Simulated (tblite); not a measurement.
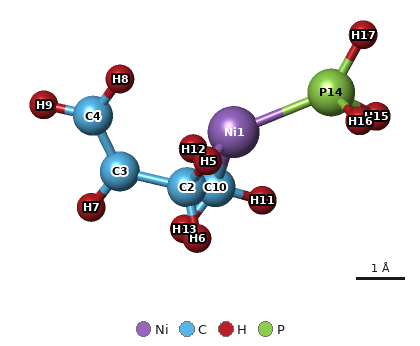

Figure 1. The structure as given in the input (ball-and-stick view, seen at a tilt; atoms are numbered from 1 in the order of the input). Sticks mark near contacts. Bond lengths as drawn: C–C 1.34 to 1.46 Å, C–H 1.08 to 1.11 Å, C–Ni 1.89 to 1.90 Å, H–P 1.39 Å and Ni–P 2.22 Å.

Saddle-point search, with input and output: C4H11NiP

C4H11NiP (Ni(allyl)Me(PH3)), computed with GFN2-xTB saddle search (eigenvector following) and harmonic vibrations, gas phase (tblite 0.8.0).

The run did not end well.

What the program printed
```
step      E/eV     max force
  0    -582.37611   0.0533
  1    -582.39134   0.0809
  2    -582.40389   0.1079
  3    -582.41953   0.1322
  4    -582.43622   0.1424
  5    -582.45123   0.2773
  6    -582.44374   0.1047
  7    -582.45420   0.0769
  8    -582.46878   0.0966
  9    -582.47800   0.1083
 10    -582.48740   0.1486
 11    -582.49588   0.0953
 12    -582.50635   0.1170
 13    -582.51309   0.1033
 14    -582.51771   0.2669
 15    -582.51598   0.0441
 16    -582.51877   0.0381
 17    -582.52100   0.0671
 18    -582.52186   0.1181
 19    -582.52206   0.0498
 20    -582.52246   0.0517
 21    -582.52243   0.0164
 22    -582.52169   0.0244
 23    -582.52123   0.0543
 24    -582.52172   0.0164
 25    -582.52128   0.0231
 26    -582.52114   0.0105
 27    -582.52095   0.0249
 28    -582.52076   0.0193
 29    -582.52028   0.0732
 30    -582.52069   0.0219
 31    -582.52077   0.0061
 32    -582.52079   0.0159
 33    -582.52079   0.0242
 34    -582.52080   0.0207
 35    -582.52079   0.0395
 36    -582.52100   0.0285
 37    -582.52119   0.0612
 38    -582.52119   0.0106
 39    -582.52137   0.0204
 40    -582.52154   0.0364
 41    -582.52184   0.0164
 42    -582.52209   0.0311
 43    -582.52204   0.0799
 44    -582.52227   0.0132
 45    -582.52243   0.0102
 46    -582.52270   0.0173
 47    -582.52287   0.0312
 48    -582.52303   0.0520
 49    -582.52336   0.0320
 50    -582.52351   0.0645
 51    -582.52353   0.0163
 52    -582.52370   0.0203
 53    -582.52388   0.0308
 54    -582.52403   0.0264
 55    -582.52422   0.0153
 56    -582.52449   0.0265
 57    -582.52449   0.0883
 58    -582.52468   0.0145
 59    -582.52493   0.0180
 60    -582.52507   0.0392
 61    -582.52505   0.0070
 62    -582.52517   0.0042
 63    -582.52526   0.0147
 64    -582.52542   0.0141
 65    -582.52566   0.0175
 66    -582.52587   0.0228
 67    -582.52611   0.0175
 68    -582.52634   0.0238
 69    -582.52649   0.0525
 70    -582.52647   0.0421
lowest wavenumbers (cm-1): -19.6 60.5 68.4 90.4 109.3 115.9
```

Trajectory as extended XYZ (Å, eV, eV/Å), 12 frames, from step=0 to step=70
```
17
Properties=species:S:1:pos:R:3:forces:R:3 step=0 energy=-582.37611
Ni   -0.2895    0.0124   -0.5796    0.0270   0.0370  -0.0150
C     0.6260    0.5500    0.9803    0.0070  -0.0220   0.0080
C     0.3435   -0.4890    1.9684   -0.0070  -0.0150   0.0090
C    -0.8640   -0.7107    2.4955   -0.0060   0.0050   0.0190
H    -0.0786    1.4102    1.0602    0.0090  -0.0180   0.0010
H     1.6656    0.8803    0.9608    0.0090  -0.0290   0.0200
H     1.1755   -1.1190    2.2600   -0.0170  -0.0270   0.0080
H    -1.7135   -0.0957    2.2375    0.0020   0.0170   0.0250
H    -1.0459   -1.5135    3.1883   -0.0120   0.0110   0.0230
C     1.1168   -1.2046   -0.9672    0.0100   0.0100  -0.0030
H     1.4666   -0.9463   -1.9767    0.0130   0.0090  -0.0030
H     0.4395   -2.0845   -1.0118    0.0070   0.0130  -0.0050
H     1.9736   -1.4484   -0.3432    0.0080   0.0050  -0.0020
P    -1.1570    1.3007   -2.1691    0.0070   0.0010  -0.0260
H    -0.4995    1.1977   -3.3850   -0.0260   0.0200  -0.0420
H    -0.7850    2.6242   -1.9703   -0.0200   0.0080  -0.0270
H    -2.3740    1.6363   -2.7481   -0.0120  -0.0240   0.0090
17
Properties=species:S:1:pos:R:3:forces:R:3 step=6 energy=-582.44374
Ni   -0.1553    0.2519   -0.6983    0.0650   0.0580   0.0580
C     0.5706    0.4514    1.0139   -0.0430  -0.0010  -0.0180
C     0.3389   -0.5604    2.0386   -0.0590  -0.0190   0.0350
C    -0.8258   -0.7484    2.6630    0.0640  -0.0030  -0.0210
H    -0.1916    1.2779    1.0735    0.0290  -0.0230   0.0190
H     1.5961    0.8411    1.0196   -0.0050  -0.0180   0.0240
H     1.1865   -1.1826    2.2986   -0.0130  -0.0170   0.0070
H    -1.6934   -0.1497    2.4331    0.0120   0.0070   0.0140
H    -0.9564   -1.5072    3.4151    0.0070   0.0030  -0.0100
C     1.0939   -1.1946   -0.9758   -0.0360   0.0380  -0.0230
H     1.5021   -0.9735   -1.9739   -0.0110   0.0190  -0.0100
H     0.3971   -2.0486   -1.0354   -0.0300   0.0230  -0.0090
H     1.9132   -1.4615   -0.3122   -0.0020   0.0100   0.0030
P    -1.0413    1.3553   -2.3784    0.0130   0.0270  -0.0190
H    -0.5525    1.3879   -3.6741   -0.0180  -0.0130  -0.0180
H    -0.8155    2.7126   -2.1555   -0.0100  -0.0370  -0.0340
H    -2.3666    1.5484   -2.7518    0.0390  -0.0540   0.0040
17
Properties=species:S:1:pos:R:3:forces:R:3 step=12 energy=-582.50635
Ni   -0.0294    0.5422   -0.6681    0.0200  -0.0090  -0.0020
C     0.5241    0.4534    1.1001   -0.0140   0.0040   0.0130
C     0.3495   -0.6217    2.0694   -0.0170  -0.0070   0.0110
C    -0.7790   -0.8618    2.7379    0.0160   0.0070  -0.0180
H    -0.2842    1.2355    1.2076    0.0230  -0.0100   0.0140
H     1.5328    0.8958    1.1503    0.0000  -0.0060   0.0100
H     1.2168   -1.2456    2.2538   -0.0300   0.0140  -0.0070
H    -1.6652   -0.2637    2.5877    0.0380  -0.0240   0.0080
H    -0.8588   -1.6614    3.4543   -0.0010   0.0090  -0.0210
C     0.9801   -1.0947   -0.9911   -0.0090   0.0010  -0.0210
H     1.2608   -0.9885   -2.0514   -0.0170   0.0080   0.0470
H     0.2570   -1.9166   -0.8824    0.0140   0.0440  -0.0120
H     1.8728   -1.3394   -0.4158   -0.0320   0.0010  -0.0180
P    -0.8808    1.4116   -2.4745    0.0440   0.0810  -0.0720
H    -0.5140    1.2154   -3.8011   -0.0110  -0.0100   0.0920
H    -0.7404    2.7987   -2.5340   -0.0140  -0.0870  -0.0250
H    -2.2421    1.4410   -2.7424   -0.0090  -0.0180   0.0000
17
Properties=species:S:1:pos:R:3:forces:R:3 step=19 energy=-582.52206
Ni   -0.0137    0.6630   -0.6363    0.0030   0.0030   0.0010
C     0.4893    0.4956    1.1403   -0.0010  -0.0010   0.0080
C     0.4109   -0.6069    2.0904   -0.0080   0.0010   0.0030
C    -0.6882   -0.9566    2.7577    0.0090   0.0010  -0.0050
H    -0.3628    1.2213    1.2853    0.0080  -0.0040   0.0020
H     1.4726    1.0003    1.1777   -0.0050  -0.0040   0.0020
H     1.3275   -1.1598    2.2581   -0.0060   0.0010  -0.0030
H    -1.6223   -0.4351    2.6221    0.0050  -0.0020   0.0020
H    -0.6953   -1.7762    3.4550    0.0000   0.0050  -0.0080
C     0.8376   -1.0540   -0.9745    0.0070  -0.0030   0.0000
H     1.2220   -0.9296   -1.9980    0.0000   0.0010   0.0100
H     0.0095   -1.7774   -0.9781    0.0040   0.0130  -0.0060
H     1.6368   -1.4434   -0.3468   -0.0110  -0.0020  -0.0060
P    -0.7992    1.4546   -2.5054    0.0260   0.0280  -0.0320
H    -0.3734    1.0920   -3.7764   -0.0150   0.0030   0.0380
H    -0.7025    2.8210   -2.7501   -0.0050  -0.0380   0.0000
H    -2.1488    1.3913   -2.8211   -0.0110  -0.0030  -0.0050
17
Properties=species:S:1:pos:R:3:forces:R:3 step=25 energy=-582.52128
Ni    0.0025    0.7090   -0.6367    0.0000  -0.0020   0.0000
C     0.4642    0.5169    1.1481    0.0010   0.0010   0.0030
C     0.4474   -0.5889    2.0965   -0.0050  -0.0020   0.0030
C    -0.6306   -0.9999    2.7630    0.0030   0.0040  -0.0040
H    -0.4176    1.2018    1.3034    0.0040  -0.0030   0.0000
H     1.4263    1.0658    1.1754   -0.0040  -0.0030   0.0000
H     1.3926   -1.0928    2.2605   -0.0080   0.0030  -0.0010
H    -1.5917   -0.5299    2.6284    0.0080  -0.0030   0.0010
H    -0.5926   -1.8215    3.4568   -0.0010   0.0030  -0.0020
C     0.7443   -1.0632   -0.9549   -0.0080   0.0120  -0.0180
H     1.1204   -0.9834   -1.9857    0.0000   0.0050   0.0070
H    -0.1227   -1.7377   -0.9320   -0.0040  -0.0010  -0.0040
H     1.5282   -1.4850   -0.3306    0.0140  -0.0110   0.0140
P    -0.7409    1.4889   -2.5278    0.0010  -0.0040   0.0010
H    -0.2280    1.1476   -3.7703    0.0000  -0.0010  -0.0010
H    -0.7374    2.8541   -2.7853    0.0000   0.0030   0.0000
H    -2.0643    1.3181   -2.9088   -0.0030  -0.0010   0.0010
17
Properties=species:S:1:pos:R:3:forces:R:3 step=31 energy=-582.52077
Ni    0.0067    0.7191   -0.6440    0.0000  -0.0010   0.0010
C     0.4471    0.5222    1.1448    0.0010  -0.0010   0.0020
C     0.4709   -0.5755    2.1016   -0.0020   0.0000   0.0010
C    -0.5891   -1.0123    2.7803    0.0010   0.0010  -0.0010
H    -0.4508    1.1836    1.3042    0.0020  -0.0010   0.0000
H     1.3956    1.0976    1.1572   -0.0020  -0.0020   0.0000
H     1.4316   -1.0505    2.2611   -0.0030   0.0010   0.0000
H    -1.5643   -0.5717    2.6494    0.0030  -0.0010   0.0010
H    -0.5216   -1.8266    3.4803   -0.0010   0.0020  -0.0010
C     0.6772   -1.0839   -0.9474    0.0010   0.0000   0.0030
H     1.0509   -1.0276   -1.9803    0.0030   0.0010  -0.0030
H    -0.2137   -1.7259   -0.9138   -0.0010   0.0010  -0.0030
H     1.4483   -1.5289   -0.3220   -0.0030   0.0000   0.0000
P    -0.7029    1.5085   -2.5439    0.0010  -0.0040   0.0040
H    -0.0888    1.2683   -3.7639    0.0020  -0.0010  -0.0030
H    -0.8184    2.8770   -2.7531   -0.0010   0.0060   0.0000
H    -1.9788    1.2267   -3.0105   -0.0040  -0.0020  -0.0010
17
Properties=species:S:1:pos:R:3:forces:R:3 step=38 energy=-582.52119
Ni    0.0148    0.7326   -0.6498    0.0000  -0.0010   0.0000
C     0.4371    0.5268    1.1419    0.0000   0.0000   0.0000
C     0.4943   -0.5655    2.1028    0.0000   0.0000   0.0000
C    -0.5489   -1.0201    2.7955    0.0000   0.0000   0.0000
H    -0.4705    1.1711    1.3100    0.0010   0.0000   0.0000
H     1.3759    1.1203    1.1389    0.0000   0.0000   0.0000
H     1.4659   -1.0211    2.2521    0.0000   0.0000   0.0000
H    -1.5339   -0.5994    2.6736    0.0000   0.0000   0.0000
H    -0.4574   -1.8298    3.4981    0.0000   0.0000   0.0000
C     0.5985   -1.1038   -0.9384   -0.0010   0.0000  -0.0010
H     0.9316   -1.0849   -1.9868   -0.0010   0.0000   0.0010
H    -0.3089   -1.7166   -0.8531    0.0010   0.0010   0.0000
H     1.3804   -1.5576   -0.3327   -0.0010   0.0000   0.0000
P    -0.6605    1.5302   -2.5583   -0.0050   0.0020  -0.0090
H     0.0791    1.4462   -3.7293   -0.0050   0.0030   0.0070
H    -0.9582    2.8783   -2.7184    0.0000  -0.0080   0.0000
H    -1.8394    1.0933   -3.1462    0.0100   0.0030   0.0020
17
Properties=species:S:1:pos:R:3:forces:R:3 step=44 energy=-582.52227
Ni    0.0224    0.7276   -0.6425    0.0000   0.0000   0.0010
C     0.4824    0.5155    1.1401    0.0010   0.0010   0.0030
C     0.4848   -0.5811    2.0985   -0.0040  -0.0010   0.0030
C    -0.5775   -0.9786    2.7976    0.0040   0.0040  -0.0040
H    -0.3882    1.2086    1.3150    0.0050  -0.0040  -0.0010
H     1.4512    1.0568    1.1336   -0.0050  -0.0030   0.0000
H     1.4308   -1.0901    2.2409   -0.0070   0.0030  -0.0010
H    -1.5387   -0.5035    2.6837    0.0080  -0.0030   0.0010
H    -0.5263   -1.7938    3.4980   -0.0010   0.0030  -0.0030
C     0.6093   -1.1040   -0.9515   -0.0010   0.0010   0.0000
H     0.9469   -1.0714   -1.9981    0.0000   0.0000  -0.0010
H    -0.3007   -1.7145   -0.8789   -0.0020  -0.0010   0.0000
H     1.3871   -1.5686   -0.3490    0.0010  -0.0010   0.0010
P    -0.6830    1.5214   -2.5418   -0.0040   0.0070  -0.0090
H     0.1135    1.5887   -3.6763   -0.0070   0.0020   0.0070
H    -1.1488    2.8256   -2.6636    0.0020  -0.0130   0.0000
H    -1.7653    0.9614   -3.2057    0.0090   0.0040   0.0020
17
Properties=species:S:1:pos:R:3:forces:R:3 step=50 energy=-582.52351
Ni    0.0258    0.7313   -0.6441    0.0000  -0.0030  -0.0010
C     0.4905    0.5139    1.1360    0.0010  -0.0010   0.0010
C     0.5038   -0.5770    2.1004   -0.0010   0.0000   0.0000
C    -0.5493   -0.9675    2.8169    0.0010   0.0010  -0.0010
H    -0.3743    1.2109    1.3204    0.0000   0.0000   0.0000
H     1.4617    1.0514    1.1115    0.0000  -0.0010   0.0000
H     1.4501   -1.0878    2.2321    0.0000   0.0000   0.0000
H    -1.5105   -0.4906    2.7137    0.0000   0.0000   0.0000
H    -0.4903   -1.7787    3.5212    0.0000   0.0010  -0.0010
C     0.5464   -1.1201   -0.9511    0.0000  -0.0090   0.0010
H     0.8989   -1.0969   -1.9936   -0.0030  -0.0020   0.0090
H    -0.3906   -1.6914   -0.8938    0.0120   0.0070  -0.0020
H     1.2955   -1.6206   -0.3405   -0.0100   0.0050  -0.0070
P    -0.6618    1.5289   -2.5480   -0.0190   0.0090  -0.0610
H     0.2077    1.8036   -3.5978   -0.0420  -0.0050   0.0390
H    -1.3292    2.7465   -2.6411    0.0190  -0.0390  -0.0070
H    -1.5745    0.8442   -3.3423    0.0410   0.0360   0.0290
17
Properties=species:S:1:pos:R:3:forces:R:3 step=57 energy=-582.52449
Ni    0.0248    0.7296   -0.6498    0.0010  -0.0060  -0.0010
C     0.4830    0.5164    1.1309   -0.0010   0.0010  -0.0010
C     0.5333   -0.5631    2.1063    0.0010   0.0000   0.0000
C    -0.5014   -0.9694    2.8402   -0.0010  -0.0010   0.0010
H    -0.3918    1.1980    1.3222   -0.0010   0.0020   0.0000
H     1.4442    1.0727    1.0853    0.0020   0.0010  -0.0010
H     1.4927   -1.0509    2.2307    0.0040  -0.0020   0.0010
H    -1.4743   -0.5157    2.7434   -0.0040   0.0020   0.0000
H    -0.4154   -1.7713    3.5521    0.0010  -0.0020   0.0020
C     0.4726   -1.1401   -0.9472   -0.0060  -0.0600  -0.0020
H     0.9063   -1.1204   -1.9610   -0.0240  -0.0110   0.0630
H    -0.5060   -1.6461   -0.9756    0.0810   0.0350  -0.0020
H     1.1364   -1.7032   -0.2910   -0.0540   0.0390  -0.0580
P    -0.6344    1.5331   -2.5610   -0.0120   0.0210  -0.0480
H     0.2649    1.9774   -3.5238   -0.0380  -0.0120   0.0300
H    -1.4429    2.6625   -2.6440    0.0240  -0.0360  -0.0060
H    -1.3922    0.7906   -3.4576    0.0250   0.0290   0.0230
17
Properties=species:S:1:pos:R:3:forces:R:3 step=63 energy=-582.52526
Ni    0.0239    0.7292   -0.6513    0.0000  -0.0010   0.0000
C     0.4805    0.5170    1.1296    0.0000   0.0000   0.0000
C     0.5394   -0.5605    2.1068    0.0000   0.0000   0.0000
C    -0.4911   -0.9703    2.8450    0.0000   0.0000   0.0000
H    -0.3965    1.1951    1.3228    0.0000   0.0000   0.0000
H     1.4395    1.0774    1.0791    0.0000   0.0000   0.0000
H     1.5015   -1.0437    2.2287    0.0000   0.0000   0.0000
H    -1.4665   -0.5213    2.7504    0.0000   0.0000   0.0000
H    -0.3989   -1.7706    3.5581    0.0000   0.0000   0.0000
C     0.4560   -1.1445   -0.9454   -0.0010  -0.0090   0.0000
H     0.9010   -1.1295   -1.9523   -0.0030  -0.0020   0.0100
H    -0.5256   -1.6383   -0.9861    0.0120   0.0060  -0.0020
H     1.1043   -1.7157   -0.2843   -0.0100   0.0060  -0.0090
P    -0.6278    1.5345   -2.5644   -0.0010   0.0010  -0.0050
H     0.2729    2.0146   -3.5052   -0.0040   0.0000   0.0030
H    -1.4638    2.6410   -2.6490    0.0010  -0.0040   0.0000
H    -1.3488    0.7854   -3.4825    0.0030   0.0030   0.0020
17
Properties=species:S:1:pos:R:3:forces:R:3 step=70 energy=-582.52647
Ni    0.0212    0.7151   -0.6484    0.0000  -0.0020  -0.0010
C     0.5083    0.5047    1.1241   -0.0010   0.0010  -0.0010
C     0.5421   -0.5659    2.1102    0.0010  -0.0010   0.0000
C    -0.4933   -0.9360    2.8622    0.0000   0.0000   0.0000
H    -0.3438    1.2136    1.3214   -0.0010   0.0010   0.0000
H     1.4842    1.0323    1.0594    0.0010   0.0000   0.0000
H     1.4897   -1.0780    2.2273    0.0020  -0.0020   0.0000
H    -1.4549   -0.4574    2.7731   -0.0020   0.0020   0.0000
H    -0.4194   -1.7324    3.5817    0.0010  -0.0020   0.0020
C     0.4509   -1.1541   -0.9606   -0.0060  -0.0250  -0.0110
H     1.0097   -1.1135   -1.9096   -0.0170  -0.0050   0.0330
H    -0.5372   -1.6074   -1.1362    0.0390   0.0150   0.0050
H     0.9985   -1.7760   -0.2554   -0.0180   0.0160  -0.0250
P    -0.6469    1.5241   -2.5546   -0.0020   0.0090  -0.0170
H     0.2343    2.1323   -3.4393   -0.0140  -0.0060   0.0110
H    -1.5844    2.5477   -2.6249    0.0090  -0.0130  -0.0020
H    -1.2591    0.7507   -3.5304    0.0070   0.0100   0.0080
```

This output came from the following input.

The input
```
{"job": {"xc": "GFN2-xTB", "basis": "xTB", "kind": "saddle"}, "charge": 0, "multiplicity": 1}
Ni    -0.289483     0.012406    -0.579573
C      0.625981     0.550015     0.980251
C      0.343471    -0.489009     1.968374
C     -0.864035    -0.710656     2.495499
H     -0.078599     1.410157     1.060232
H      1.665574     0.880250     0.960810
H      1.175481    -1.119043     2.260021
H     -1.713498    -0.095707     2.237492
H     -1.045874    -1.513530     3.188304
C      1.116797    -1.204587    -0.967196
H      1.466598    -0.946333    -1.976738
H      0.439505    -2.084479    -1.011778
H      1.973605    -1.448397    -0.343241
P     -1.157037     1.300681    -2.169086
H     -0.499534     1.197711    -3.384985
H     -0.784955     2.624174    -1.970251
H     -2.373996     1.636345    -2.748138
```

The first line tells a small driver script what to run in tblite; the rest is the geometry in Å.

Run as:
```bash
OMP_NUM_THREADS=1 python <driver script> task.json out
```

Outcome

| quantity | value |
| --- | --- |
| outcome | not converged |
| total energy | −582.5265 eV |
| point group | C1 |
| hardware | 1 CPU thread, shared host |
| wall time | 12 s |
| peak memory | 0.19 GiB |

Diagnosis

The run did not converge. At least one of its steps failed, so the values that rest on that step are not results.

Hardware: one thread of Arm Neoverse V2. The machine was shared with other jobs.
